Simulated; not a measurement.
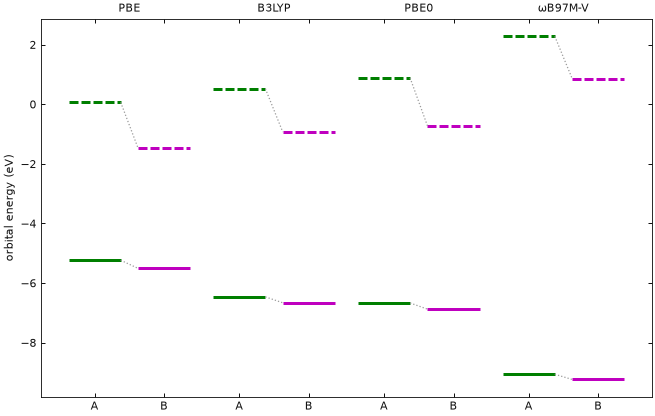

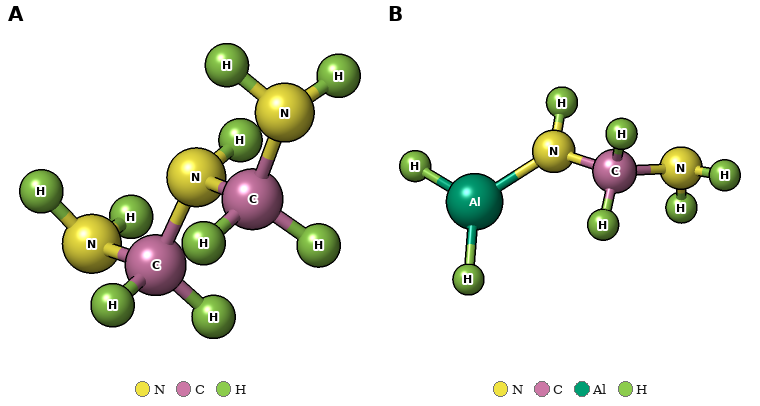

One change: A, C₂H₉N₃ (SMILES NCNCN), becomes B, CH₇AlN₂ (SMILES NC[NH][AlH2]). CH₄N (bound through C) on N is replaced by AlH₂. HOMO (solid) and LUMO (dashed) computed in def2-TZVPP at PBE0-D4/def2-TZVP geometries, both minima by their frequencies, gas phase. Empty levels above zero depend strongly on the basis.

What does the change do to HOMO and LUMO?

Answer. PBE: the HOMO falls by 0.27 eV, the LUMO falls by 1.54 eV, and the separation goes from 5.30 to 4.03 eV. B3LYP: the HOMO falls by 0.20 eV, the LUMO falls by 1.45 eV, and the separation goes from 6.98 to 5.73 eV. PBE0: the HOMO falls by 0.21 eV, the LUMO falls by 1.61 eV, and the separation goes from 7.55 to 6.15 eV. ωB97M-V: the HOMO falls by 0.17 eV, the LUMO falls by 1.42 eV, and the separation goes from 11.34 to 10.09 eV.

Do the functionals agree on the effect?

Answer. They agree on the direction for both levels; the HOMO shift lies between −0.27 and −0.17 eV and the LUMO shift between −1.61 and −1.42 eV, while the separations themselves differ by up to 6.1 eV between functionals.

Note: one conformer of each flexible molecule.
